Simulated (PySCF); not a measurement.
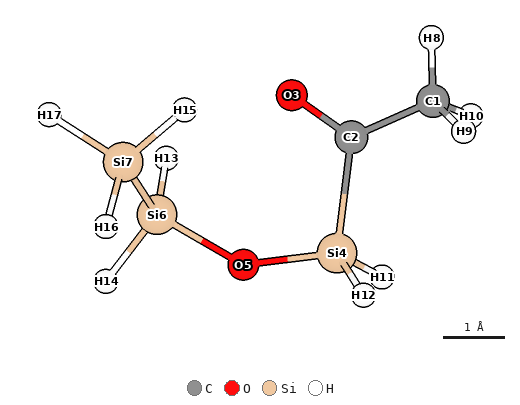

Figure 1. The structure as given in the input (ball-and-stick view, seen at a tilt; atoms are numbered from 1 in the order of the input).

**Geometry relaxation of C₂H₁₀O₂Si₃**

The run: geometry relaxation of C₂H₁₀O₂Si₃. Method and program: PBE0-D3(BJ)/def2-SVP geometry optimisation, gas phase (PySCF 2.14.0).

It belongs to a series of runs on one base structure; here: H on Si replaced by COCH3.

**Log**
```
step   0  E = -1100.13488293  max force = 0.042814
step   1  E = -1100.14892510  max force = 0.008457
step   2  E = -1100.14942495  max force = 0.003679
step   3  E = -1100.14945935  max force = 0.002840
step   4  E = -1100.14951562  max force = 0.001111
step   5  E = -1100.14952436  max force = 0.000689
step   6  E = -1100.14953087  max force = 0.000483
step   7  E = -1100.14953496  max force = 0.000434
optimisation converged
```

**Trajectory as extended XYZ (Å, eV, eV/Å), 8 frames, from step=0 to step=7**
```
17
Properties=species:S:1:pos:R:3:forces:R:3 step=0 energy=-29936.19497
C    -2.7574   -0.4749    0.7394   -0.5985   2.1203  -0.1977
C    -1.3912   -0.3332    0.1801   -0.6775   0.7219  -0.0241
O    -0.5754   -1.2029    0.3270    1.2034  -0.8337  -0.0340
Si   -0.8577    1.2506   -0.8063   -2.2016  -0.1687   0.7192
O     0.6183    0.9663   -1.2609    1.6915   0.3098  -0.5115
Si    1.8193   -0.1597   -1.1829   -0.2405  -0.1677  -0.3865
Si    2.6098   -0.3596    0.9759    0.0054   0.2509   0.4206
H    -2.8946   -1.3734    1.2802   -0.0845  -1.3772   0.7552
H    -2.9756    0.4057    1.4054    0.1125  -0.5322  -0.3709
H    -3.4889   -0.4049   -0.0795   -0.1139  -0.0318  -0.0560
H    -1.7407    1.3667   -1.9807   -0.3506   0.2402  -0.2042
H    -0.9052    2.4093    0.0893   -0.2272   0.4995   0.2524
H     1.2735   -1.3569   -1.8435    0.1646  -0.6000   0.0285
H     2.7440    0.4689   -2.1172    0.9961  -0.0001  -0.2682
H     1.6066   -0.6630    2.0157   -0.3768  -0.0948   0.0494
H     3.2807    0.8785    1.4481    0.1005   0.3140  -0.1367
H     3.6181   -1.4057    1.0386    0.5971  -0.6504  -0.0355
17
Properties=species:S:1:pos:R:3:forces:R:3 step=1 energy=-29936.57708
C    -2.8474   -0.4472    0.7513   -0.1368   0.0305   0.1563
C    -1.4643   -0.3221    0.1903    0.1892  -0.1109   0.0131
O    -0.6309   -1.1997    0.3171   -0.0846   0.1421  -0.0650
Si   -0.9127    1.2643   -0.7825    0.1395  -0.3162   0.0102
O     0.6311    0.9659   -1.2639    0.0696  -0.0206   0.0246
Si    1.8758   -0.1701   -1.2182   -0.4349   0.3495  -0.0683
Si    2.6946   -0.3675    0.9614    0.0925  -0.0121   0.1062
H    -2.9773   -1.3946    1.2989    0.0551   0.0670  -0.0805
H    -3.0524    0.4041    1.4243    0.0115  -0.0390  -0.0102
H    -3.5858   -0.3764   -0.0635   -0.0247  -0.0299  -0.0305
H    -1.8196    1.4490   -1.9509   -0.0208   0.0821  -0.0278
H    -0.9847    2.4446    0.1226   -0.0134   0.0826   0.0042
H     1.4069   -1.4514   -1.8133    0.0735  -0.1046   0.0000
H     2.9317    0.4134   -2.0989    0.0972  -0.0847   0.0053
H     1.6340   -0.6763    1.9596   -0.0774  -0.0158   0.0100
H     3.3502    0.9141    1.3687    0.0023   0.0560  -0.0301
H     3.7338   -1.4372    1.0253    0.0623  -0.0760  -0.0174
17
Properties=species:S:1:pos:R:3:forces:R:3 step=2 energy=-29936.59068
C    -2.8385   -0.4574    0.7485   -0.0261  -0.0152   0.0480
C    -1.4605   -0.3243    0.1693    0.0311   0.0305  -0.0345
O    -0.6244   -1.2016    0.2603   -0.0620   0.0281   0.0191
Si   -0.9146    1.2730   -0.7816    0.0138  -0.0938   0.0323
O     0.6255    0.9781   -1.2687    0.1227  -0.0116  -0.0613
Si    1.8522   -0.1694   -1.2107   -0.1892   0.0732   0.0016
Si    2.6906   -0.3546    0.9699    0.0514  -0.0084   0.0367
H    -2.9514   -1.4181    1.2705    0.0063  -0.0037  -0.0118
H    -3.0338    0.3748    1.4458    0.0140  -0.0107  -0.0008
H    -3.5903   -0.3736   -0.0542    0.0133  -0.0154  -0.0032
H    -1.8243    1.4952   -1.9446    0.0077   0.0330   0.0028
H    -0.9756    2.4488    0.1363   -0.0150   0.0165  -0.0117
H     1.3884   -1.4708   -1.7750    0.0462  -0.0073  -0.0024
H     2.9365    0.3604   -2.0937    0.0148  -0.0145   0.0004
H     1.6226   -0.6351    1.9743   -0.0121  -0.0016  -0.0027
H     3.3635    0.9304    1.3459   -0.0079   0.0007  -0.0039
H     3.7175   -1.4432    1.0359   -0.0091   0.0002  -0.0087
17
Properties=species:S:1:pos:R:3:forces:R:3 step=3 energy=-29936.59162
C    -2.8201   -0.4630    0.7649   -0.0413   0.1015  -0.0412
C    -1.4516   -0.3097    0.1657   -0.1172  -0.0875   0.0740
O    -0.6190   -1.1880    0.2625    0.1461   0.0116  -0.0701
Si   -0.9127    1.2810   -0.7992   -0.0457   0.0140   0.0390
O     0.6279    0.9910   -1.2878    0.0480   0.0004  -0.0764
Si    1.8427   -0.1620   -1.2161    0.0367  -0.0535   0.0653
Si    2.6654   -0.3610    0.9737   -0.0038  -0.0018  -0.0029
H    -2.9060   -1.4267    1.2851    0.0182  -0.0114   0.0004
H    -3.0179    0.3643    1.4661   -0.0149   0.0070   0.0078
H    -3.5831   -0.3952   -0.0287   -0.0072   0.0048   0.0107
H    -1.8218    1.5081   -1.9623    0.0074  -0.0083   0.0093
H    -0.9760    2.4668    0.1078   -0.0063  -0.0188  -0.0044
H     1.3997   -1.4689   -1.7849   -0.0094   0.0160  -0.0070
H     2.9497    0.3535   -2.0804   -0.0169   0.0156  -0.0072
H     1.5826   -0.6430    1.9637    0.0236   0.0047  -0.0018
H     3.3374    0.9219    1.3589   -0.0016  -0.0103   0.0078
H     3.6864   -1.4563    1.0393   -0.0157   0.0160  -0.0035
17
Properties=species:S:1:pos:R:3:forces:R:3 step=4 energy=-29936.59315
C    -2.8250   -0.4591    0.7620    0.0311  -0.0195  -0.0083
C    -1.4549   -0.3161    0.1630   -0.0333   0.0571  -0.0182
O    -0.6143   -1.1885    0.2488   -0.0002  -0.0370   0.0147
Si   -0.9146    1.2760   -0.7975   -0.0287   0.0239   0.0229
O     0.6269    0.9877   -1.2876    0.0011   0.0123  -0.0549
Si    1.8412   -0.1649   -1.2118    0.0466  -0.0386   0.0487
Si    2.6715   -0.3586    0.9761   -0.0120   0.0047  -0.0168
H    -2.9158   -1.4237    1.2801   -0.0076  -0.0077   0.0097
H    -3.0172    0.3680    1.4652    0.0043   0.0007  -0.0001
H    -3.5878   -0.3852   -0.0309    0.0026   0.0030   0.0010
H    -1.8230    1.5072   -1.9594    0.0028  -0.0055  -0.0039
H    -0.9795    2.4590    0.1121   -0.0005  -0.0061   0.0029
H     1.4005   -1.4724   -1.7795   -0.0098   0.0032  -0.0052
H     2.9443    0.3523   -2.0801   -0.0045   0.0101  -0.0024
H     1.5946   -0.6417    1.9712    0.0092   0.0007   0.0050
H     3.3432    0.9246    1.3590    0.0009  -0.0030   0.0062
H     3.6932   -1.4519    1.0375   -0.0021   0.0016  -0.0014
17
Properties=species:S:1:pos:R:3:forces:R:3 step=5 energy=-29936.59339
C    -2.8286   -0.4597    0.7582    0.0048  -0.0031  -0.0006
C    -1.4599   -0.3174    0.1574   -0.0104   0.0051  -0.0004
O    -0.6238   -1.1950    0.2394    0.0098   0.0001   0.0066
Si   -0.9146    1.2768   -0.7969   -0.0024   0.0006   0.0163
O     0.6269    0.9855   -1.2873   -0.0059   0.0068  -0.0354
Si    1.8412   -0.1684   -1.2071    0.0027  -0.0129   0.0145
Si    2.6780   -0.3545    0.9781   -0.0031   0.0038  -0.0083
H    -2.9224   -1.4265    1.2723   -0.0004   0.0014  -0.0004
H    -3.0161    0.3648    1.4658    0.0005   0.0000   0.0005
H    -3.5929   -0.3785   -0.0325   -0.0017   0.0017   0.0008
H    -1.8219    1.5118   -1.9589    0.0037  -0.0007  -0.0028
H    -0.9773    2.4562    0.1172   -0.0017  -0.0010   0.0026
H     1.3948   -1.4759   -1.7707    0.0048   0.0011  -0.0003
H     2.9402    0.3475   -2.0814    0.0039   0.0017   0.0043
H     1.6072   -0.6340    1.9804   -0.0034  -0.0016   0.0040
H     3.3533    0.9283    1.3559   -0.0011  -0.0006   0.0014
H     3.6990   -1.4483    1.0382   -0.0001  -0.0024  -0.0027
17
Properties=species:S:1:pos:R:3:forces:R:3 step=6 energy=-29936.59356
C    -2.8189   -0.4582    0.7646   -0.0058  -0.0012   0.0047
C    -1.4534   -0.3137    0.1581    0.0045  -0.0151   0.0038
O    -0.6138   -1.1881    0.2427   -0.0032   0.0108  -0.0047
Si   -0.9155    1.2774   -0.8052    0.0158  -0.0076   0.0074
O     0.6265    0.9875   -1.2966   -0.0134   0.0025  -0.0248
Si    1.8415   -0.1663   -1.2094   -0.0126   0.0076   0.0063
Si    2.6648   -0.3591    0.9795    0.0007  -0.0010   0.0057
H    -2.9077   -1.4231    1.2834    0.0015   0.0051  -0.0042
H    -3.0059    0.3686    1.4697   -0.0006   0.0004   0.0012
H    -3.5869   -0.3823   -0.0230   -0.0013   0.0010   0.0007
H    -1.8244    1.5034   -1.9677    0.0024   0.0013   0.0000
H    -0.9810    2.4599    0.1045   -0.0008   0.0012   0.0002
H     1.3991   -1.4721   -1.7799    0.0055  -0.0009   0.0011
H     2.9452    0.3540   -2.0753    0.0043  -0.0029   0.0052
H     1.5902   -0.6442    1.9762    0.0001  -0.0002   0.0009
H     3.3379    0.9217    1.3677    0.0006   0.0014  -0.0013
H     3.6858   -1.4529    1.0391    0.0024  -0.0022  -0.0020
17
Properties=species:S:1:pos:R:3:forces:R:3 step=7 energy=-29936.59368
C    -2.8123   -0.4564    0.7700   -0.0044   0.0003   0.0010
C    -1.4508   -0.3122    0.1545    0.0111  -0.0142   0.0012
O    -0.6102   -1.1860    0.2357   -0.0069   0.0075  -0.0037
Si   -0.9162    1.2770   -0.8137    0.0169   0.0032   0.0035
O     0.6256    0.9882   -1.3079   -0.0223  -0.0087  -0.0136
Si    1.8400   -0.1656   -1.2092    0.0023   0.0098   0.0031
Si    2.6550   -0.3603    0.9828   -0.0025  -0.0023   0.0067
H    -2.8974   -1.4217    1.2885    0.0001   0.0028  -0.0019
H    -2.9937    0.3698    1.4772   -0.0006   0.0006   0.0007
H    -3.5859   -0.3797   -0.0120   -0.0007   0.0020   0.0005
H    -1.8263    1.5006   -1.9755   -0.0001  -0.0010  -0.0001
H    -0.9820    2.4613    0.0938    0.0007   0.0000   0.0003
H     1.4049   -1.4727   -1.7823   -0.0009  -0.0004   0.0008
H     2.9503    0.3544   -2.0672    0.0019  -0.0011   0.0041
H     1.5792   -0.6493    1.9771    0.0020   0.0003  -0.0001
H     3.3269    0.9195    1.3762    0.0013   0.0012  -0.0018
H     3.6764   -1.4541    1.0403    0.0019   0.0000  -0.0008
```

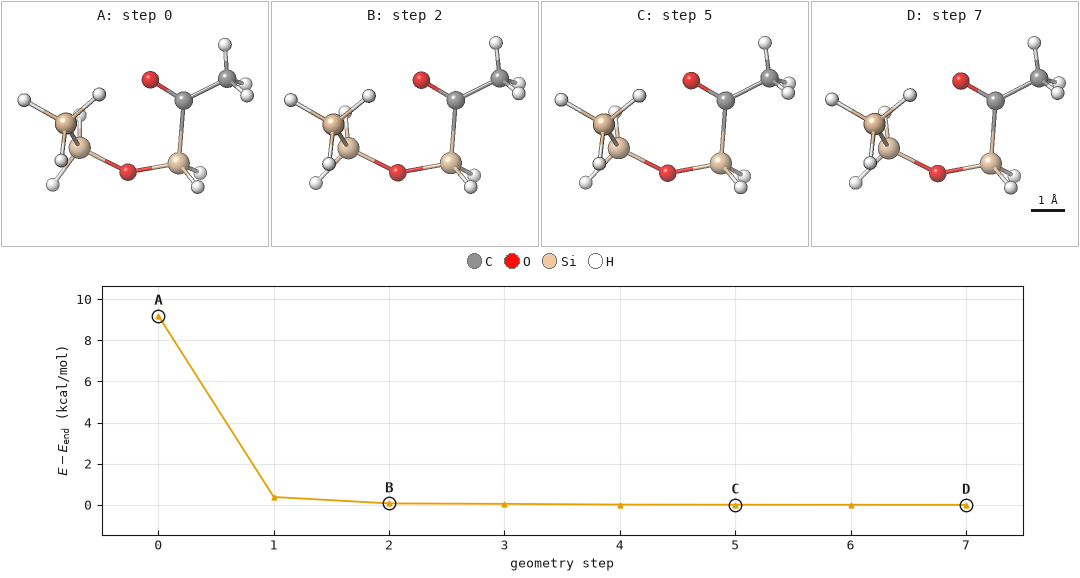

Figure 2. Frames of the relaxation (ball-and-stick view, seen at a tilt) above the curves, on which the letters mark them (steps are counted from 0).

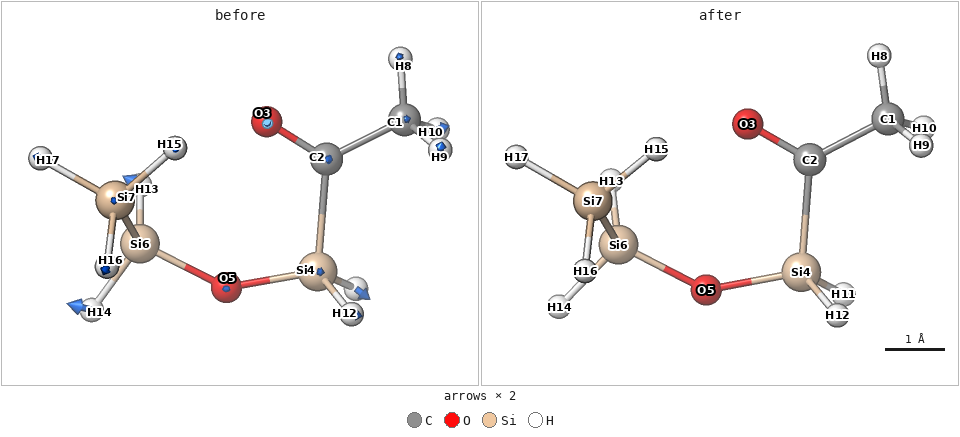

Figure 3. Before (left) and after (right) the relaxation, at one scale (ball-and-stick view, seen at a tilt). The blue arrows give the displacements, magnified 2 times. After 7 geometry steps the energy has fallen by 9.19 kcal/mol. The largest force component goes from 2.2 to 0.022 eV/Å. H14 moves most after the best rigid fit: 0.24 Å. Largest moves by element: H 0.24 Å, O 0.10 Å, C 0.07 Å, Si 0.07 Å. Among the contacts that change: Si4–O5 1.570 → 1.645 Å, Si7–H17 1.454 → 1.498 Å, C1–H8 1.058 → 1.099 Å, Si6–H14 1.457 → 1.496 Å. Among the angles that change: O5–Si6–H14 97.9° → 105.3°, Si7–Si6–H14 114.8° → 107.9°, O5–Si6–H13 105.3° → 111.6°. (Atoms are counted from 1 in the order of the input.)

The run was set up as follows.

**The input**
```
{"job": {"xc": "PBE0", "basis": "def2-SVP", "d3": "d3bj", "grid": 1, "shake": 0.01, "kind": "geom"}, "charge": 0, "multiplicity": 1}
C     -2.757440    -0.474880     0.739430
C     -1.391170    -0.333160     0.180070
O     -0.575420    -1.202880     0.326950
Si    -0.857720     1.250560    -0.806330
O      0.618290     0.966310    -1.260900
Si     1.819330    -0.159740    -1.182900
Si     2.609800    -0.359560     0.975900
H     -2.894610    -1.373390     1.280180
H     -2.975640     0.405700     1.405360
H     -3.488930    -0.404900    -0.079450
H     -1.740740     1.366670    -1.980670
H     -0.905190     2.409300     0.089340
H      1.273520    -1.356920    -1.843490
H      2.743990     0.468900    -2.117230
H      1.606650    -0.662950     2.015700
H      3.280720     0.878500     1.448110
H      3.618050    -1.405730     1.038640
```

The first line tells a small driver script what to run in PySCF; the rest is the geometry in Å.

Command:
```bash
OMP_NUM_THREADS=1 python <driver script> task.json out
```

**Results in brief**

```json
{"quantity": "outcome", "value": "converged"}
{"quantity": "total energy", "value": "−1100.149535 hartree"}
{"quantity": "dipole moment", "value": "2.95 D"}
{"quantity": "point group", "value": "C1"}
{"quantity": "hardware", "value": "1 CPU thread, shared host"}
{"quantity": "wall time", "value": "94 s"}
{"quantity": "peak memory", "value": "0.65 GiB"}
```

Hardware: one thread of Arm Neoverse V2. The machine was shared with other jobs.
